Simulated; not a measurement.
# Run report: Si₈O₁₇, nudged elastic band (part 3 of 3)

Si₈O₁₇ (slab, 25 atoms in the cell); DFT PBEsol, scalar-relativistic, plane waves, PAW, PAW set soft_1, spin-polarised; cutoff 420 eV, 2×2×1 k-mesh, Gaussian smearing of 0.02 eV, collinear spins. The structure derives from an entry of the Crystallography Open Database. One setting was made poor on purpose. The input holds or restrains some coordinates. It belongs to a series of runs on one base structure; here: band between the two ends.

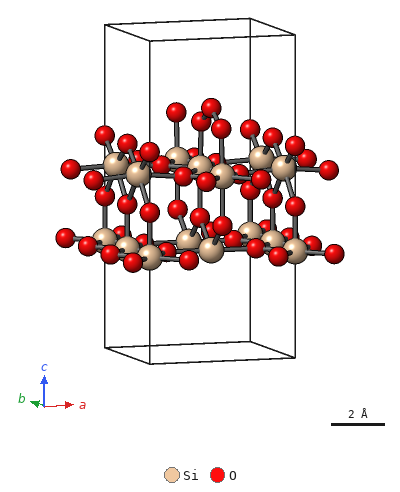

Fig. 1: The input geometry (ball-and-stick view of the cell of the calculation, with the vacuum cut short, seen slightly off an axis; bonded neighbours outside the cell are drawn too). An atom can appear more than once, as a periodic image.

Output, continued
```
  k-point 2 ↑: bands = ["-26.6849", "-23.2539", "-22.3248", "-21.9286", "-20.8426", "-20.6016", "-20.1356", "-19.9102", "-19.8930", "-19.2561", "-18.3136", "-17.9847", "-17.7985", "-17.0579", "-16.5786", "-15.7513", "-14.1519", "-11.4574", "-11.1408", "-10.2943", "-10.2168", "-9.9270", "-9.2958", "-8.9339", "-8.4520", "-8.2083", "-7.9891", "-7.6165", "-7.3623", "-7.1328", "-6.9476", "-6.8795", "-6.5963", "-6.5107", "-6.3408", "-6.2231", "-6.0112", "-5.9126", "-5.8271", "-5.3839", "-5.1856", "-4.9203", "-4.6113", "-4.3937", "-4.2764", "-4.0108", "-3.8563", "-3.7230", "-3.3627", "-3.2365", "-2.8369", "-2.3859", "-2.3299", "-2.2111", "-2.0319", "-1.9908", "-1.6504", "-1.3168", "-1.2713", "-1.2175", "-0.9321", "-0.6096", "-0.4870", "-0.2419", "-0.0503", "0.1053", "0.4048", "0.4926", "0.9874", "1.4838", "2.4656", "2.8066", "5.4342", "5.4669", "6.1047", "6.7220", "6.7758", "7.1461", "7.1795", "7.2121", "7.3600", "7.5848", "7.7144", "8.0561", "8.2790", "8.3990", "8.5468", "8.7834", "8.8385", "9.2974", "9.5088", "9.8804", "9.9929"]
  k-point 3 ↓: bands = ["-25.7473", "-22.6825", "-22.6758", "-21.7899", "-21.6296", "-20.5079", "-20.0368", "-19.6922", "-19.6697", "-19.3140", "-19.2160", "-17.8203", "-17.7146", "-16.8253", "-16.7648", "-16.0151", "-12.7256", "-10.6397", "-10.6289", "-9.9671", "-9.5724", "-9.5660", "-8.9343", "-8.7777", "-8.1439", "-7.9587", "-7.7318", "-7.3846", "-7.3399", "-7.3320", "-7.1078", "-6.9912", "-6.8393", "-6.5774", "-6.5196", "-6.2928", "-5.9049", "-5.8815", "-5.5803", "-5.3922", "-5.3534", "-4.9021", "-4.7498", "-4.7053", "-4.5431", "-4.1521", "-3.7863", "-3.4822", "-3.4729", "-3.4120", "-3.2981", "-3.2943", "-2.4802", "-2.3905", "-1.8709", "-1.7348", "-1.6710", "-1.6418", "-1.3509", "-0.9994", "-0.8842", "-0.7565", "-0.4157", "-0.2444", "0.1726", "0.1855", "0.5908", "1.2258", "1.2930", "1.6897", "2.2684", "6.0891", "6.3770", "6.3961", "6.4646", "6.7000", "6.7389", "7.3860", "7.6973", "7.7036", "7.8814", "8.4972", "8.5786", "8.6395", "8.8264", "8.9607", "8.9881", "9.2848", "9.3544", "9.4935", "9.5935", "9.6275", "9.7208"]
this run last wrote the band of iteration 15 to [file]
--- NEB band (4 images, 15 band iterations, 664 SCF iterations) ---
  forward barrier  = 1.001649 eV
  backward barrier = 1.001649 eV
  lagrangian_above_aufbau_ev (what the smearing adds, to first order; not taken off the barriers): saddle image -0.002282 eV, end points -0.000000 and -0.000000 eV
  energies are F+E_penalty+E_count in eV, relative to image 0
  image     s (Å)  Δ vs image 0  max|band force component| (eV/Å)     M (μB)  M_abs (μB)
      0    0.0000      0.000000                                 —    +1.0000      1.0573
  *   1    1.2340      1.001649                          4.546e-2    +1.2073      1.9864
      2    2.4680      1.001599                          4.362e-2    +1.5000      1.9901
      3    3.7020      0.000000                                 —    +1.0000      1.0573
  highest-image geometry (image 1):
  cell:  # Å, volume = 526.7982 Å³
    - [5.896281, 0.0, 0.0]
    - [0.0, 5.3304, 0.0]
    - [0.0, 0.0, 16.761247]
  atoms:
    - { symbol: Si, position: [0.0, 0.0, 0.0596614] }
    - { symbol: Si, position: [0.5, 0.24999999999999997, 0.0596614] }
    - { symbol: O, position: [0.00047234815498805184, 0.0013202088512859473, 0.16317793825484259] }
    - { symbol: O, position: [0.19250000000000003, 0.24999999999999997, 0.0596614] }
    - { symbol: O, position: [0.4998730390815624, 0.00028067056329177846, 0.1166669813291293] }
    - { symbol: O, position: [0.8075, 0.24999999999999997, 0.0596614] }
    - { symbol: Si, position: [0.4988897125596249, 0.003250821086439597, 0.2710389763780805] }
    - { symbol: Si, position: [-0.00018880128575789, 0.2532814447630685, 0.24539972592042633] }
    - { symbol: O, position: [0.493798293889596, 0.0032963765085599677, 0.3668200469501797] }
    - { symbol: O, position: [0.6876634172134242, 0.2533426124375679, 0.24075029839512188] }
    - { symbol: O, position: [3.376115758116726e-5, 0.0029500350182797043, 0.3041748983291639] }
    - { symbol: O, position: [0.31240415284649375, 0.25476414302562744, 0.24098971186170753] }
    - { symbol: Si, position: [0.0, 0.49999999999999994, 0.0596614] }
    - { symbol: Si, position: [0.5, 0.7499999999999999, 0.0596614] }
    - { symbol: O, position: [-0.00038424138291798623, 0.5006698879978511, 0.16336124677199187] }
    - { symbol: O, position: [0.19250000000000003, 0.7499999999999999, 0.0596614] }
    - { symbol: O, position: [0.5001862406571793, 0.5003297300373734, 0.12590508372585238] }
    - { symbol: O, position: [0.8075, 0.7499999999999999, 0.0596614] }
    - { symbol: Si, position: [0.5006993933079239, 0.5039252519082458, 0.23261354012559368] }
    - { symbol: Si, position: [-0.00019562957341345155, 0.7530430764257968, 0.24513767483635082] }
    - { symbol: O, position: [0.528977630521248, 0.5419959365590251, 0.36375123675744664] }
    - { symbol: O, position: [0.6878532576859704, 0.7547034846001707, 0.2394784527023043] }
    - { symbol: O, position: [-0.0003709282732525146, 0.503452210870325, 0.30454921379688993] }
    - { symbol: O, position: [0.31178478379527425, 0.7526959528540864, 0.23963671837446573] }
    - { symbol: O, position: [0.4529582197071401, 0.3928538209689195, 0.41032286731275514] }
```

The last band as extended XYZ (Å, eV, eV/Å)
```
25
Lattice="5.8963 0.0000 0.0000 0.0000 5.3304 0.0000 0.0000 0.0000 16.7612" Properties=species:S:1:pos:R:3:forces:R:3 image=0 energy=-14513.35520
Si    0.0000    0.0000    1.0000    0.0002  -0.0659   6.3802
Si    2.9481    1.3326    1.0000   -0.0001  -0.0001  -0.6241
O     0.0000   -0.0089    2.7291    0.0002   0.0018  -0.0009
O     1.1350    1.3326    1.0000   -1.3253  -0.0002  -2.7830
O     2.9481   -0.0081    2.0986    0.0001  -0.0013  -0.0056
O     4.7612    1.3326    1.0000    1.3254  -0.0002  -2.7827
Si    2.9483    0.0146    4.0156   -0.0011   0.0033   0.0050
Si    0.0001    1.3327    4.0534    0.0007  -0.0009   0.0003
O     2.9482    0.1471    5.8331    0.0002  -0.0023  -0.0039
O     4.0786    1.3329    3.8944    0.0019  -0.0013  -0.0016
O     0.0000    0.0132    5.0727    0.0004  -0.0026  -0.0012
O     1.8178    1.3328    3.8944   -0.0037  -0.0009  -0.0014
Si    0.0000    2.6652    1.0000    0.0002   0.0659   6.3803
Si    2.9481    3.9978    1.0000    0.0000   0.0009  -0.7898
O     0.0001    2.6741    2.7291    0.0000  -0.0006   0.0001
O     1.1350    3.9978    1.0000   -1.2967   0.0004  -2.8850
O     2.9482    2.6734    2.0984   -0.0001   0.0019  -0.0044
O     4.7612    3.9978    1.0000    1.2969   0.0003  -2.8848
Si    2.9482    2.6510    4.0160    0.0001  -0.0035   0.0040
Si    0.0000    3.9979    4.0941    0.0005   0.0002  -0.0002
O     2.9482    2.5187    5.8334    0.0002  -0.0004  -0.0063
O     4.0603    3.9980    4.0044    0.0031  -0.0003  -0.0012
O     0.0000    2.6522    5.0726    0.0000   0.0044   0.0001
O     1.8361    3.9980    4.0047   -0.0023   0.0006  -0.0016
O     2.9501    1.3328    6.4947   -0.0008   0.0007   0.0078
25
Lattice="5.8963 0.0000 0.0000 0.0000 5.3304 0.0000 0.0000 0.0000 16.7612" Properties=species:S:1:pos:R:3:forces:R:3 image=1 energy=-14512.35355
Si    0.0000    0.0000    1.0000    0.0048   0.0118   6.9954
Si    2.9481    1.3326    1.0000    0.0006   1.3937  -0.5630
O     0.0028    0.0070    2.7351    0.0008   0.0110  -0.0030
O     1.1350    1.3326    1.0000   -1.1063   0.0860  -3.0973
O     2.9474    0.0015    1.9555   -0.0010   0.0029  -0.0196
O     4.7612    1.3326    1.0000    1.1053   0.0649  -3.0961
Si    2.9416    0.0173    4.5430    0.0032   0.0343   0.0113
Si   -0.0011    1.3501    4.1132   -0.0003   0.0158   0.0055
O     2.9116    0.0176    6.1484   -0.0008   0.0160   0.0068
O     4.0547    1.3504    4.0353   -0.0011   0.0197  -0.0004
O     0.0002    0.0157    5.0984    0.0000   0.0182   0.0015
O     1.8420    1.3580    4.0393    0.0016   0.0194   0.0033
Si    0.0000    2.6652    1.0000   -0.0019  -0.0043   6.5091
Si    2.9481    3.9978    1.0000    0.0002  -1.3231  -0.5522
O    -0.0023    2.6688    2.7381    0.0009   0.0036  -0.0026
O     1.1350    3.9978    1.0000   -1.1169  -0.0506  -3.0828
O     2.9492    2.6670    2.1103   -0.0002  -0.0002  -0.0223
O     4.7612    3.9978    1.0000    1.1163  -0.0304  -3.0823
Si    2.9523    2.6861    3.8989    0.0004   0.0274   0.0454
Si   -0.0012    4.0140    4.1088    0.0011   0.0190   0.0030
O     3.1190    2.8891    6.0969   -0.0035   0.2551  -0.0075
O     4.0558    4.0229    4.0140    0.0036   0.0241  -0.0263
O    -0.0022    2.6836    5.1046   -0.0003   0.0229  -0.0006
O     1.8384    4.0122    4.0166   -0.0076   0.0206  -0.0241
O     2.6708    2.0941    6.8775    0.0011  -0.6577  -0.0012
25
Lattice="5.8963 0.0000 0.0000 0.0000 5.3304 0.0000 0.0000 0.0000 16.7612" Properties=species:S:1:pos:R:3:forces:R:3 image=2 energy=-14512.35360
Si    0.0000    0.0000    1.0000    0.0048  -0.0116   6.9952
Si    2.9481    1.3326    1.0000    0.0002   1.3245  -0.5524
O     0.0028   -0.0070    2.7351    0.0007  -0.0110  -0.0029
O     1.1350    1.3326    1.0000   -1.1172   0.0508  -3.0826
O     2.9474   -0.0015    1.9555   -0.0009  -0.0028  -0.0190
O     4.7612    1.3326    1.0000    1.1165   0.0302  -3.0823
Si    2.9416   -0.0174    4.5429    0.0031  -0.0337   0.0116
Si   -0.0012    1.3164    4.1088    0.0013  -0.0186   0.0026
O     2.9116   -0.0177    6.1483   -0.0007  -0.0162   0.0066
O     4.0558    1.3075    4.0139    0.0030  -0.0238  -0.0255
O     0.0002   -0.0157    5.0983    0.0000  -0.0186   0.0015
O     1.8383    1.3182    4.0166   -0.0072  -0.0207  -0.0238
Si    0.0000    2.6652    1.0000   -0.0018   0.0041   6.5090
Si    2.9481    3.9978    1.0000    0.0006  -1.3957  -0.5627
O    -0.0023    2.6616    2.7381    0.0010  -0.0038  -0.0024
O     1.1350    3.9978    1.0000   -1.1065  -0.0859  -3.0974
O     2.9492    2.6634    2.1103   -0.0003   0.0002  -0.0219
O     4.7612    3.9978    1.0000    1.1055  -0.0645  -3.0964
Si    2.9523    2.6443    3.8990    0.0003  -0.0280   0.0437
Si   -0.0011    3.9803    4.1132   -0.0002  -0.0159   0.0054
O     3.1191    2.4416    6.0966   -0.0030  -0.2571  -0.0082
O     4.0547    3.9800    4.0352   -0.0009  -0.0198  -0.0002
O    -0.0022    2.6468    5.1046   -0.0004  -0.0228  -0.0005
O     1.8420    3.9724    4.0393    0.0013  -0.0194   0.0036
O     2.6706    3.2363    6.8773    0.0007   0.6599  -0.0006
25
Lattice="5.8963 0.0000 0.0000 0.0000 5.3304 0.0000 0.0000 0.0000 16.7612" Properties=species:S:1:pos:R:3:forces:R:3 image=3 energy=-14513.35520
Si    0.0000    0.0000    1.0000    0.0002   0.0659   6.3803
Si    2.9481    1.3326    1.0000    0.0000   0.0009  -0.7898
O     0.0001    0.0089    2.7291    0.0000  -0.0006   0.0001
O     1.1350    1.3326    1.0000   -1.2967   0.0004  -2.8850
O     2.9482    0.0082    2.0984   -0.0001   0.0019  -0.0044
O     4.7612    1.3326    1.0000    1.2969   0.0003  -2.8848
Si    2.9482   -0.0142    4.0160    0.0001  -0.0035   0.0040
Si    0.0000    1.3327    4.0941    0.0005   0.0002  -0.0002
O     2.9482   -0.1465    5.8334    0.0002  -0.0004  -0.0062
O     4.0603    1.3328    4.0044    0.0031  -0.0003  -0.0012
O     0.0000   -0.0130    5.0726    0.0000   0.0044   0.0001
O     1.8361    1.3328    4.0047   -0.0023   0.0006  -0.0016
Si    0.0000    2.6652    1.0000    0.0002  -0.0659   6.3802
Si    2.9481    3.9978    1.0000   -0.0001  -0.0001  -0.6241
O     0.0000    2.6563    2.7291    0.0002   0.0018  -0.0009
O     1.1350    3.9978    1.0000   -1.3253  -0.0002  -2.7830
O     2.9481    2.6571    2.0986    0.0001  -0.0013  -0.0057
O     4.7612    3.9978    1.0000    1.3253  -0.0002  -2.7827
Si    2.9483    2.6798    4.0156   -0.0011   0.0033   0.0050
Si    0.0001    3.9979    4.0534    0.0007  -0.0009   0.0003
O     2.9482    2.8123    5.8331    0.0002  -0.0023  -0.0039
O     4.0786    3.9981    3.8944    0.0019  -0.0013  -0.0016
O     0.0000    2.6784    5.0727    0.0004  -0.0026  -0.0012
O     1.8178    3.9980    3.8944   -0.0037  -0.0009  -0.0014
O     2.9501    3.9980    6.4947   -0.0008   0.0008   0.0078
```

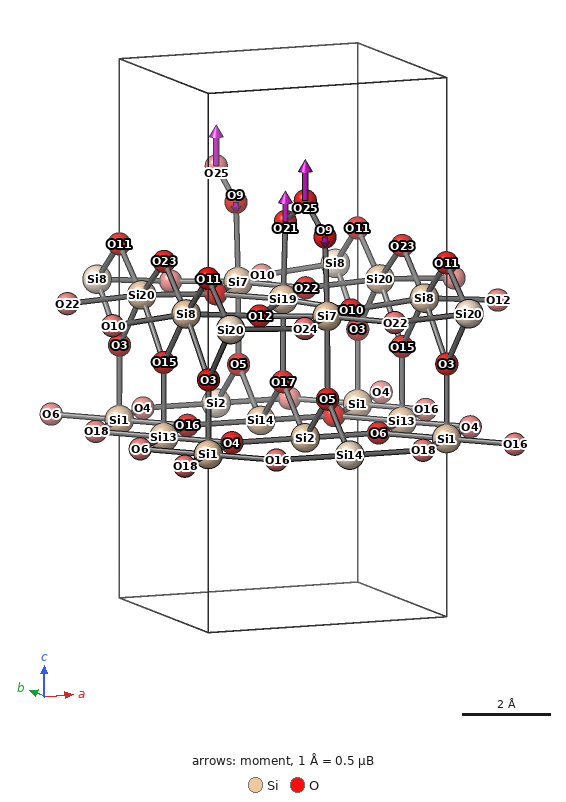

Fig. 2: Magnetic moments of the sites as pink arrows (ball-and-stick view of the cell of the calculation, with the vacuum cut short, seen slightly off an axis; neighbours outside the cell are drawn fainter; atoms are numbered from 1 in the order of the input); small moments hardly show. The run is collinear, so the axis drawn is arbitrary. Site moments: O25 (0.48 μB); O21 (0.36 μB); O9 (−0.13 μB). They are counted near the atoms and needn't add up to the moment of the cell.

Time and hardware: the PBEsol path search behind this (25 atoms in its input) took 9.3 min on 2 threads of Arm Neoverse V2, with a peak memory of 1.8 GiB. Command: `dft run input.yaml --threads 2 --pin off --max-ram 5120MiB --backend cpu --events-out ev --progress --plain --runs-dir out`. The host was shared, so the time is rough. The program was a development build.
